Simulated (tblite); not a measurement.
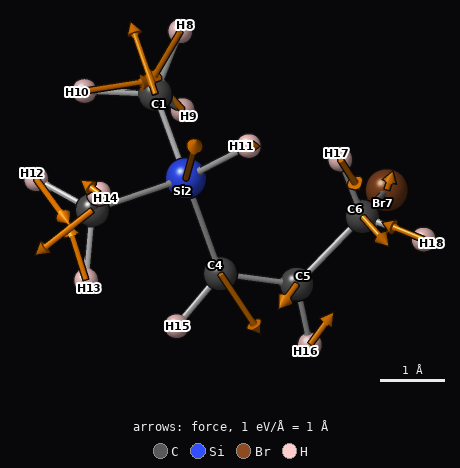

Starting geometry of C5H11BrSi with the computed forces as orange arrows. A ball-and-stick model, seen at a tilt.

All numbers below come from tblite, GFN2-xTB geometry optimisation, gas phase. 

**What follows when this structure is relaxed?**

It isn't relaxed: the largest force vector, on the Si atom, is 1.59 eV/Å. The final displacements have little in common with the starting forces (cosine between the two patterns 0.30). The atom that moves furthest after the best rigid fit is an H atom (1.02 Å). Largest moves by element: H 1.02 Å, Br 0.54 Å, C 0.19 Å, Si 0.11 Å. Among the contacts that change: C–Si 1.826 → 1.895 Å, C–Si 1.856 → 1.902 Å, C–H 1.121 → 1.086 Å, C–H 1.102 → 1.086 Å. Bond angles that change, for instance: Si–C–H 105.7° → 111.6°, C–C–H 120.3° → 114.5°, Br–C–H 111.2° → 105.5°. Among other motions, groups turn about C–Si by about 50°, C–Si by about 50°. The energy falls by 46.0 kJ/mol in 109 geometry steps. The run took 0.78 s on 1 thread of Arm Neoverse V2, with other jobs on the host.
